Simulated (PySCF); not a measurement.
# B2F2H3N: core binding energies at several levels of theory, part 2 of 3

PySCF 2.14.0. Atoms count from 0. Earlier steps stand in the parts before.

## (6) X-ray photoelectron lines: PBE, X2C

What the job is given:

```
{"job": {"kind": "xps", "xc": "PBE"}, "charge": 0, "multiplicity": 1}
N     -1.334864    -0.239472     0.109708
B     -0.187141     0.403308    -0.335723
B      1.392830    -0.054310     0.124294
F      1.985421     0.359834     1.237296
F      2.144489    -0.829000    -0.645957
H     -2.263008     0.036932    -0.185656
H     -1.339991    -1.024439     0.748368
H     -0.342073     1.329426    -1.105316
```

Level: delta-SCF UKS PBE, pcX-2 on the ionised atom, pcseg-1 elsewhere, spin-free X2C.

Output:

```text
ground state, core basis on atom 0 (N), 116 functions
  cycle   1  E = -305.85893287  |g| = 6.25e-01
  cycle   2  E = -305.71108295  |g| = 1.12e+00
  cycle   3  E = -305.93094599  |g| = 1.25e-01
  cycle   4  E = -305.93552371  |g| = 3.02e-02
  cycle   5  E = -305.93568380  |g| = 1.85e-02
  cycle   6  E = -305.93574734  |g| = 2.50e-03
  cycle   7  E = -305.93574693  |g| = 4.25e-04
  E(ground) = -305.93559019 Eh
hole in N 1s of atom 0
  cycle   1  E = -290.36380336  |g| = 1.88e+00
  cycle   2  E = -289.67351353  |g| = 2.16e+00
  cycle   3  E = -291.01208701  |g| = 3.42e-01
  cycle   4  E = -291.04153471  |g| = 1.59e-01
  cycle   5  E = -291.04857951  |g| = 5.84e-02
  cycle   6  E = -291.04975653  |g| = 8.23e-03
  cycle   7  E = -291.04977252  |g| = 5.99e-03
  cycle   8  E = -291.04978430  |g| = 1.05e-03
  cycle   9  E = -291.04978458  |g| = 1.77e-04
  E(ion) = -291.04963165 Eh   <S^2> = 0.7583   hole on atom = 1.000   binding energy = 405.068 eV
ground state, core basis on atom 1 (B), 116 functions
  cycle   1  E = -305.91975672  |g| = 5.74e-02
  cycle   2  E = -305.91953575  |g| = 3.50e-02
  cycle   3  E = -305.91940190  |g| = 4.26e-02
  cycle   4  E = -305.91982989  |g| = 3.55e-03
  cycle   5  E = -305.91983337  |g| = 3.42e-04
  E(ground) = -305.91970518 Eh
hole in B 1s of atom 1
  cycle   1  E = -298.34330706  |g| = 1.17e+00
  cycle   2  E = -296.77865105  |g| = 2.00e+00
  cycle   3  E = -298.60058312  |g| = 6.44e-01
  cycle   4  E = -298.71692073  |g| = 3.00e-01
  cycle   5  E = -298.74274543  |g| = 1.27e-01
  cycle   6  E = -298.74771285  |g| = 7.81e-02
  cycle   7  E = -298.75061061  |g| = 1.03e-02
  cycle   8  E = -298.75068619  |g| = 3.01e-03
  cycle   9  E = -298.75070422  |g| = 2.52e-03
  cycle  10  E = -298.75070971  |g| = 2.07e-03
  cycle  11  E = -298.75071273  |g| = 4.66e-04
  E(ion) = -298.75053728 Eh   <S^2> = 0.7834   hole on atom = 1.000   binding energy = 195.083 eV
ground state, core basis on atom 2 (B), 116 functions
  cycle   1  E = -305.92679771  |g| = 6.19e-02
  cycle   2  E = -305.92651672  |g| = 4.92e-02
  cycle   3  E = -305.92674606  |g| = 3.55e-02
  cycle   4  E = -305.92695632  |g| = 5.13e-03
  cycle   5  E = -305.92696014  |g| = 1.87e-03
  cycle   6  E = -305.92696231  |g| = 2.11e-04
  E(ground) = -305.92726667 Eh
hole in B 1s of atom 2
  cycle   1  E = -298.26906853  |g| = 1.17e+00
  cycle   2  E = -296.14765779  |g| = 2.03e+00
  cycle   3  E = -298.33959823  |g| = 7.85e-01
  cycle   4  E = -298.60329175  |g| = 3.02e-01
  cycle   5  E = -298.63308546  |g| = 1.67e-01
  cycle   6  E = -298.64605125  |g| = 4.71e-02
  cycle   7  E = -298.64726596  |g| = 1.04e-02
  cycle   8  E = -298.64728982  |g| = 8.28e-03
  cycle   9  E = -298.64731411  |g| = 1.86e-03
  cycle  10  E = -298.64731605  |g| = 9.96e-04
  cycle  11  E = -298.64731605  |g| = 2.04e-04
  E(ion) = -298.64757818 Eh   <S^2> = 0.7665   hole on atom = 1.000   binding energy = 198.090 eV
ground state, core basis on atom 3 (F), 116 functions
  cycle   1  E = -305.97483081  |g| = 1.41e-01
  cycle   2  E = -305.97390355  |g| = 8.98e-02
  cycle   3  E = -305.97352845  |g| = 1.03e-01
  cycle   4  E = -305.97510827  |g| = 5.73e-03
  cycle   5  E = -305.97511363  |g| = 1.74e-03
  cycle   6  E = -305.97511283  |g| = 3.10e-04
  E(ground) = -305.97498292 Eh
hole in F 1s of atom 3
  cycle   1  E = -279.65022626  |g| = 2.61e+00
  cycle   2  E = -279.35733741  |g| = 2.37e+00
  cycle   3  E = -280.43865776  |g| = 5.58e-01
  cycle   4  E = -280.40718168  |g| = 6.27e-01
  cycle   5  E = -280.54167927  |g| = 5.62e-02
  cycle   6  E = -280.54302419  |g| = 2.65e-02
  cycle   7  E = -280.54348026  |g| = 6.11e-03
  cycle   8  E = -280.54349052  |g| = 3.23e-03
  cycle   9  E = -280.54349574  |g| = 4.06e-04
  E(ion) = -280.54346643 Eh   <S^2> = 0.7540   hole on atom = 1.000   binding energy = 692.027 eV
```

It took 8.5 s on 1 thread of Arm Neoverse V1, shared host; peak memory 0.43 GiB.

The holes in one table. −ε is the ground-state orbital energy:

```
     hole  stands for                environment  ΔSCF (eV)  −ε (eV)   ⟨S²⟩
N1s on N0          N0  nitrogen bonded to B, 2 H     405.07    381.3  0.758
B1s on B1          B1    boron bonded to B, N, H     195.08    176.8  0.783
B1s on B2          B2     boron bonded to B, 2 F     198.09    179.0  0.766
F1s on F3      F3, F4       fluorine bonded to B     692.03    660.7  0.754
```

Each hole run stands for the others of its class of like atoms.

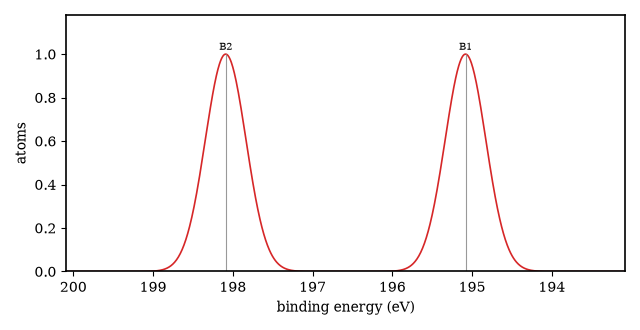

The B1s photoelectron lines, weighted by the number of atoms. Lines are broadened to a width of 0.60 eV (Gaussian).

## (7) Core-electron binding energies: HF, X2C

The job, as its differences from that of step 6:

```diff
@@ -1,2 +1,2 @@
-{"job": {"kind": "xps", "xc": "PBE"}, "charge": 0, "multiplicity": 1}
+{"job": {"kind": "xps", "xc": "HF"}, "charge": 0, "multiplicity": 1}
 N     -1.334864    -0.239472     0.109708
```

Level: delta-SCF UKS HF, pcX-2 on the ionised atom, pcseg-1 elsewhere, spin-free X2C.

Output:

```text
ground state, core basis on atom 0 (N), 116 functions
  cycle   1  E = -304.66761266  |g| = 6.00e-01
  cycle   2  E = -304.73950863  |g| = 3.15e-01
  cycle   3  E = -304.75617189  |g| = 5.91e-02
  cycle   4  E = -304.75731814  |g| = 1.00e-02
  cycle   5  E = -304.75736778  |g| = 2.18e-03
  cycle   6  E = -304.75737112  |g| = 5.55e-04
  cycle   7  E = -304.75737134  |g| = 1.77e-04
  E(ground) = -304.75737134 Eh
hole in N 1s of atom 0
  cycle   1  E = -289.17296266  |g| = 1.84e+00
  cycle   2  E = -289.60904505  |g| = 9.74e-01
  cycle   3  E = -289.85255978  |g| = 9.78e-02
  cycle   4  E = -289.85607514  |g| = 2.10e-02
  cycle   5  E = -289.85663996  |g| = 9.84e-03
  cycle   6  E = -289.85680296  |g| = 3.11e-03
  cycle   7  E = -289.85681887  |g| = 1.13e-03
  cycle   8  E = -289.85682017  |g| = 4.18e-04
  E(ion) = -289.85682017 Eh   <S^2> = 0.7750   hole on atom = 1.000   binding energy = 405.465 eV
ground state, core basis on atom 1 (B), 116 functions
  cycle   1  E = -304.74089795  |g| = 2.62e-02
  cycle   2  E = -304.74098865  |g| = 6.56e-03
  cycle   3  E = -304.74099678  |g| = 3.22e-03
  cycle   4  E = -304.74099898  |g| = 2.98e-04
  E(ground) = -304.74099898 Eh
hole in B 1s of atom 1
  cycle   1  E = -297.14212960  |g| = 1.15e+00
  cycle   2  E = -297.43791886  |g| = 4.72e-01
  cycle   3  E = -297.52352034  |g| = 1.43e-01
  cycle   4  E = -297.53204315  |g| = 3.77e-02
  cycle   5  E = -297.53302385  |g| = 1.61e-02
  cycle   6  E = -297.53378473  |g| = 1.37e-02
  cycle   7  E = -297.53479218  |g| = 1.27e-02
  cycle   8  E = -297.53585139  |g| = 1.25e-02
  cycle   9  E = -297.53813592  |g| = 1.12e-02
  cycle  10  E = -297.53989690  |g| = 8.17e-03
  cycle  11  E = -297.53866569  |g| = 1.04e-02
  cycle  12  E = -297.53955894  |g| = 1.04e-02
  cycle  13  E = -297.53977833  |g| = 4.64e-03
  cycle  14  E = -297.54000566  |g| = 4.67e-04
  cycle  15  E = -297.54000610  |g| = 3.33e-04
  E(ion) = -297.54000610 Eh   <S^2> = 1.1250   hole on atom = 1.000   binding energy = 195.949 eV
ground state, core basis on atom 2 (B), 116 functions
  cycle   1  E = -304.75137954  |g| = 3.58e-02
  cycle   2  E = -304.75156483  |g| = 8.32e-03
  cycle   3  E = -304.75157435  |g| = 4.30e-03
  cycle   4  E = -304.75157737  |g| = 4.52e-04
  E(ground) = -304.75157737 Eh
hole in B 1s of atom 2
  cycle   1  E = -297.05810907  |g| = 1.14e+00
  cycle   2  E = -297.34208822  |g| = 4.27e-01
  cycle   3  E = -297.39991896  |g| = 1.64e-01
  cycle   4  E = -297.40878281  |g| = 2.91e-02
  cycle   5  E = -297.40936027  |g| = 1.15e-02
  cycle   6  E = -297.40956475  |g| = 4.97e-03
  cycle   7  E = -297.40961304  |g| = 1.99e-03
  cycle   8  E = -297.40962164  |g| = 7.49e-04
  cycle   9  E = -297.40962273  |g| = 4.02e-04
  E(ion) = -297.40962273 Eh   <S^2> = 0.7684   hole on atom = 1.000   binding energy = 199.785 eV
ground state, core basis on atom 3 (F), 116 functions
  cycle   1  E = -304.80158047  |g| = 3.83e-02
  cycle   2  E = -304.80166856  |g| = 8.75e-03
  cycle   3  E = -304.80167798  |g| = 4.57e-03
  cycle   4  E = -304.80168105  |g| = 5.35e-04
  cycle   5  E = -304.80168118  |g| = 1.41e-04
  E(ground) = -304.80168118 Eh
hole in F 1s of atom 3
  cycle   1  E = -278.47746268  |g| = 2.56e+00
  cycle   2  E = -279.14253316  |g| = 1.14e+00
  cycle   3  E = -279.34871028  |g| = 8.25e-02
  cycle   4  E = -279.35036402  |g| = 2.25e-02
  cycle   5  E = -279.35057394  |g| = 1.16e-02
  cycle   6  E = -279.35065074  |g| = 3.06e-03
  cycle   7  E = -279.35065803  |g| = 6.16e-04
  cycle   8  E = -279.35065850  |g| = 2.35e-04
  E(ion) = -279.35065850 Eh   <S^2> = 0.7606   hole on atom = 1.000   binding energy = 692.558 eV
```

Run time: 7.6 s. Hardware: 1 thread of Arm Neoverse V1, shared host; peak memory 0.43 GiB.

The holes in one table. −ε is the ground-state orbital energy:

```
     hole  stands for                environment          ΔSCF (eV)  −ε (eV)   ⟨S²⟩
N1s on N0          N0  nitrogen bonded to B, 2 H             405.46    424.1  0.775
B1s on B1          B1    boron bonded to B, N, H  195.95 (doubtful)    206.8  1.125
B1s on B2          B2     boron bonded to B, 2 F             199.78    209.4  0.768
F1s on F3      F3, F4       fluorine bonded to B             692.56    716.3  0.761
```

Each hole run stands for the others of its class of like atoms.

Doubtful: the ion did not converge, its hole moved, or its ⟨S²⟩ is well above 0.75.

## (8) Core-electron binding energies: SCAN, X2C

The job, as its differences from that of step 7:

```diff
@@ -1,2 +1,2 @@
-{"job": {"kind": "xps", "xc": "HF"}, "charge": 0, "multiplicity": 1}
+{"job": {"kind": "xps", "basis": "pcX-1"}, "charge": 0, "multiplicity": 1}
 N     -1.334864    -0.239472     0.109708
```

Method: delta-SCF UKS SCAN, pcX-1 on the ionised atom, pcseg-1 elsewhere, spin-free X2C.

Output:

```text
ground state, core basis on atom 0 (N), 95 functions
  cycle   1  E = -306.07658585  |g| = 6.35e-01
  cycle   2  E = -305.96986560  |g| = 1.04e+00
  cycle   3  E = -306.14615230  |g| = 9.83e-02
  cycle   4  E = -306.14884794  |g| = 1.73e-02
  cycle   5  E = -306.14890031  |g| = 1.23e-02
  cycle   6  E = -306.14892757  |g| = 2.49e-03
  cycle   7  E = -306.14892998  |g| = 6.06e-04
  cycle   8  E = -306.14893019  |g| = 6.22e-05
  E(ground) = -306.14184055 Eh
hole in N 1s of atom 0
  cycle   1  E = -290.54613498  |g| = 1.85e+00
  cycle   2  E = -290.15210063  |g| = 1.90e+00
  cycle   3  E = -291.20015292  |g| = 3.22e-01
  cycle   4  E = -291.22778517  |g| = 9.69e-02
  cycle   5  E = -291.22976288  |g| = 5.33e-02
  cycle   6  E = -291.23068103  |g| = 8.01e-03
  cycle   7  E = -291.23070524  |g| = 4.12e-03
  cycle   8  E = -291.23071146  |g| = 1.64e-03
  cycle   9  E = -291.23071294  |g| = 4.41e-04
  E(ion) = -291.22310640 Eh   <S^2> = 0.7635   hole on atom = 1.000   binding energy = 405.959 eV
ground state, core basis on atom 1 (B), 95 functions
  cycle   1  E = -306.14794093  |g| = 3.52e-02
  cycle   2  E = -306.14748465  |g| = 5.35e-02
  cycle   3  E = -306.14815311  |g| = 7.32e-03
  cycle   4  E = -306.14816448  |g| = 2.50e-03
  cycle   5  E = -306.14816593  |g| = 5.31e-04
  cycle   6  E = -306.14816549  |g| = 2.37e-04
  E(ground) = -306.14394533 Eh
hole in B 1s of atom 1
  cycle   1  E = -298.55160098  |g| = 1.16e+00
  cycle   2  E = -297.74115191  |g| = 1.59e+00
  cycle   3  E = -298.77238025  |g| = 6.01e-01
  cycle   4  E = -298.91839528  |g| = 2.42e-01
  cycle   5  E = -298.94459918  |g| = 5.23e-02
  cycle   6  E = -298.94552694  |g| = 3.57e-02
  cycle   7  E = -298.94614070  |g| = 1.06e-02
  cycle   8  E = -298.94636496  |g| = 7.08e-03
  cycle   9  E = -298.94651390  |g| = 5.50e-03
  cycle  10  E = -298.94664049  |g| = 4.88e-03
  cycle  11  E = -298.94668331  |g| = 2.26e-03
  cycle  12  E = -298.94669166  |g| = 1.43e-03
  cycle  13  E = -298.94669946  |g| = 4.09e-04
  E(ion) = -298.94297954 Eh   <S^2> = 0.8519   hole on atom = 1.000   binding energy = 195.948 eV
ground state, core basis on atom 2 (B), 95 functions
  cycle   1  E = -306.14699966  |g| = 2.31e-02
  cycle   2  E = -306.14701470  |g| = 1.22e-02
  cycle   3  E = -306.14703090  |g| = 8.18e-03
  cycle   4  E = -306.14703946  |g| = 1.91e-03
  cycle   5  E = -306.14704063  |g| = 3.33e-04
  E(ground) = -306.14470162 Eh
hole in B 1s of atom 2
  cycle   1  E = -298.46340442  |g| = 1.15e+00
  cycle   2  E = -296.61661546  |g| = 1.83e+00
  cycle   3  E = -298.53491555  |g| = 7.54e-01
  cycle   4  E = -298.79335613  |g| = 2.48e-01
  cycle   5  E = -298.81713990  |g| = 1.42e-01
  cycle   6  E = -298.82615562  |g| = 4.43e-02
  cycle   7  E = -298.82684087  |g| = 1.67e-02
  cycle   8  E = -298.82693093  |g| = 9.19e-03
  cycle   9  E = -298.82696027  |g| = 4.31e-03
  cycle  10  E = -298.82696803  |g| = 1.43e-03
  cycle  11  E = -298.82696901  |g| = 3.34e-04
  E(ion) = -298.82718890 Eh   <S^2> = 0.7685   hole on atom = 1.000   binding energy = 199.120 eV
ground state, core basis on atom 3 (F), 95 functions
  cycle   1  E = -306.14506406  |g| = 3.69e-02
  cycle   2  E = -306.14503154  |g| = 2.46e-02
  cycle   3  E = -306.14506138  |g| = 1.81e-02
  cycle   4  E = -306.14510636  |g| = 2.36e-03
  cycle   5  E = -306.14510656  |g| = 6.49e-04
  cycle   6  E = -306.14510666  |g| = 1.39e-04
  E(ground) = -306.14292100 Eh
hole in F 1s of atom 3
  cycle   1  E = -279.79332528  |g| = 2.57e+00
  cycle   2  E = -279.74729787  |g| = 2.08e+00
  cycle   3  E = -280.58938994  |g| = 4.51e-01
  cycle   4  E = -280.58808355  |g| = 4.46e-01
  cycle   5  E = -280.65377148  |g| = 3.86e-02
  cycle   6  E = -280.65433456  |g| = 1.48e-02
  cycle   7  E = -280.65445788  |g| = 3.18e-03
  cycle   8  E = -280.65445800  |g| = 2.68e-03
  cycle   9  E = -280.65446234  |g| = 4.77e-04
  E(ion) = -280.65921781 Eh   <S^2> = 0.7560   hole on atom = 1.000   binding energy = 693.447 eV
```

Wall time 11 s (1 thread of Arm Neoverse V1, shared host); peak memory 0.43 GiB.

The holes in one table. −ε is the ground-state orbital energy:

```
     hole  stands for                environment          ΔSCF (eV)  −ε (eV)   ⟨S²⟩
N1s on N0          N0  nitrogen bonded to B, 2 H             405.96    386.4  0.764
B1s on B1          B1    boron bonded to B, N, H  195.95 (doubtful)    179.8  0.852
B1s on B2          B2     boron bonded to B, 2 F             199.12    182.1  0.769
F1s on F3      F3, F4       fluorine bonded to B             693.45    666.5  0.756
```

Each hole run stands for the others of its class of like atoms.

Doubtful: the ion did not converge, its hole moved, or its ⟨S²⟩ is well above 0.75.

## (9) Core-electron binding energies: SCAN, X2C

The job, as its differences from that of step 8:

```diff
@@ -1,2 +1,2 @@
-{"job": {"kind": "xps", "basis": "pcX-1"}, "charge": 0, "multiplicity": 1}
+{"job": {"kind": "xps", "basis": "def2-TZVP"}, "charge": 0, "multiplicity": 1}
 N     -1.334864    -0.239472     0.109708
```

Level: delta-SCF UKS SCAN, def2-TZVP on the ionised atom, pcseg-1 elsewhere, spin-free X2C.

Output:

```text
ground state, core basis on atom 0 (N), 102 functions
  cycle   1  E = -306.10196005  |g| = 6.47e-01
  cycle   2  E = -305.98539596  |g| = 1.07e+00
  cycle   3  E = -306.17511237  |g| = 9.92e-02
  cycle   4  E = -306.17794912  |g| = 1.75e-02
  cycle   5  E = -306.17800204  |g| = 1.15e-02
  cycle   6  E = -306.17802825  |g| = 2.54e-03
  cycle   7  E = -306.17802770  |g| = 5.38e-04
  cycle   8  E = -306.17802982  |g| = 6.99e-05
  E(ground) = -306.17143987 Eh
hole in N 1s of atom 0
  cycle   1  E = -290.57317866  |g| = 1.80e+00
  cycle   2  E = -290.21116239  |g| = 1.73e+00
  cycle   3  E = -291.19820895  |g| = 3.66e-01
  cycle   4  E = -291.24013273  |g| = 1.02e-01
  cycle   5  E = -291.24273969  |g| = 4.29e-02
  cycle   6  E = -291.24336372  |g| = 6.48e-03
  cycle   7  E = -291.24338017  |g| = 4.31e-03
  cycle   8  E = -291.24338598  |g| = 1.96e-03
  cycle   9  E = -291.24338798  |g| = 3.91e-04
  E(ion) = -291.23582174 Eh   <S^2> = 0.7631   hole on atom = 1.000   binding energy = 406.419 eV
ground state, core basis on atom 1 (B), 102 functions
  cycle   1  E = -306.16249459  |g| = 2.54e-02
  cycle   2  E = -306.16246199  |g| = 2.38e-02
  cycle   3  E = -306.16259504  |g| = 7.45e-03
  cycle   4  E = -306.16260581  |g| = 2.30e-03
  cycle   5  E = -306.16260588  |g| = 3.00e-04
  E(ground) = -306.15827476 Eh
hole in B 1s of atom 1
  cycle   1  E = -298.56285725  |g| = 1.14e+00
  cycle   2  E = -297.81587192  |g| = 1.46e+00
  cycle   3  E = -298.75110327  |g| = 6.37e-01
  cycle   4  E = -298.92666016  |g| = 2.03e-01
  cycle   5  E = -298.94588783  |g| = 4.49e-02
  cycle   6  E = -298.94664156  |g| = 3.25e-02
  cycle   7  E = -298.94716076  |g| = 9.37e-03
  cycle   8  E = -298.94738706  |g| = 6.75e-03
  cycle   9  E = -298.94757563  |g| = 5.07e-03
  cycle  10  E = -298.94767660  |g| = 4.37e-03
  cycle  11  E = -298.94771743  |g| = 2.45e-03
  cycle  12  E = -298.94773329  |g| = 1.25e-03
  cycle  13  E = -298.94773682  |g| = 4.82e-04
  E(ion) = -298.94455378 Eh   <S^2> = 0.8402   hole on atom = 1.000   binding energy = 196.295 eV
ground state, core basis on atom 2 (B), 102 functions
  cycle   1  E = -306.16943652  |g| = 4.05e-02
  cycle   2  E = -306.16920584  |g| = 5.52e-02
  cycle   3  E = -306.16969631  |g| = 9.20e-03
  cycle   4  E = -306.16970810  |g| = 1.74e-03
  cycle   5  E = -306.16971161  |g| = 5.89e-04
  cycle   6  E = -306.16970864  |g| = 2.84e-04
  E(ground) = -306.16728320 Eh
hole in B 1s of atom 2
  cycle   1  E = -298.48504620  |g| = 1.13e+00
  cycle   2  E = -296.70294160  |g| = 1.69e+00
  cycle   3  E = -298.51203713  |g| = 7.96e-01
  cycle   4  E = -298.79879218  |g| = 2.61e-01
  cycle   5  E = -298.82812283  |g| = 1.54e-01
  cycle   6  E = -298.83889323  |g| = 5.58e-02
  cycle   7  E = -298.83999229  |g| = 1.80e-02
  cycle   8  E = -298.84012397  |g| = 7.75e-03
  cycle   9  E = -298.84014581  |g| = 3.98e-03
  cycle  10  E = -298.84015203  |g| = 1.35e-03
  cycle  11  E = -298.84015418  |g| = 3.51e-04
  E(ion) = -298.84091588 Eh   <S^2> = 0.7651   hole on atom = 1.000   binding energy = 199.361 eV
ground state, core basis on atom 3 (F), 102 functions
  cycle   1  E = -306.20563004  |g| = 7.23e-02
  cycle   2  E = -306.20407695  |g| = 1.23e-01
  cycle   3  E = -306.20617718  |g| = 1.16e-02
  cycle   4  E = -306.20619525  |g| = 4.12e-03
  cycle   5  E = -306.20619817  |g| = 7.01e-04
  cycle   6  E = -306.20619880  |g| = 9.39e-05
  E(ground) = -306.20374642 Eh
hole in F 1s of atom 3
  cycle   1  E = -279.84659898  |g| = 2.46e+00
  cycle   2  E = -279.83649779  |g| = 1.84e+00
  cycle   3  E = -280.61855767  |g| = 4.85e-01
  cycle   4  E = -280.63727768  |g| = 4.22e-01
  cycle   5  E = -280.69561044  |g| = 4.19e-02
  cycle   6  E = -280.69625927  |g| = 1.49e-02
  cycle   7  E = -280.69638468  |g| = 2.71e-03
  cycle   8  E = -280.69638720  |g| = 1.91e-03
  cycle   9  E = -280.69638819  |g| = 6.82e-04
  cycle  10  E = -280.69638890  |g| = 9.76e-05
  E(ion) = -280.70155813 Eh   <S^2> = 0.7558   hole on atom = 1.000   binding energy = 693.950 eV
```

It took 13 s on 1 thread of Arm Neoverse V1, shared host; peak memory 0.42 GiB.

The holes in one table. −ε is the ground-state orbital energy:

```
     hole  stands for                environment  ΔSCF (eV)  −ε (eV)   ⟨S²⟩
N1s on N0          N0  nitrogen bonded to B, 2 H     406.42    386.4  0.763
B1s on B1          B1    boron bonded to B, N, H     196.30    179.9  0.840
B1s on B2          B2     boron bonded to B, 2 F     199.36    182.2  0.765
F1s on F3      F3, F4       fluorine bonded to B     693.95    666.9  0.756
```

Each hole run stands for the others of its class of like atoms.

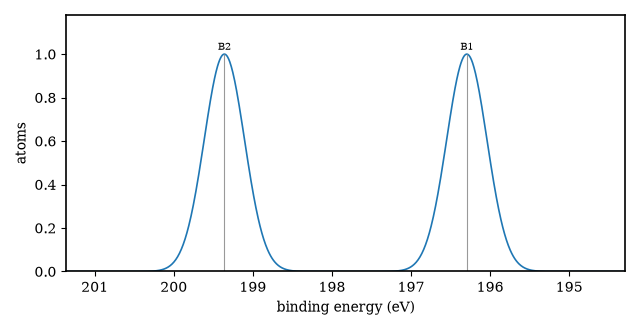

The B1s photoelectron lines, weighted by the number of atoms. Lines are broadened to a width of 0.60 eV (Gaussian).

[end of part 2 of 3]
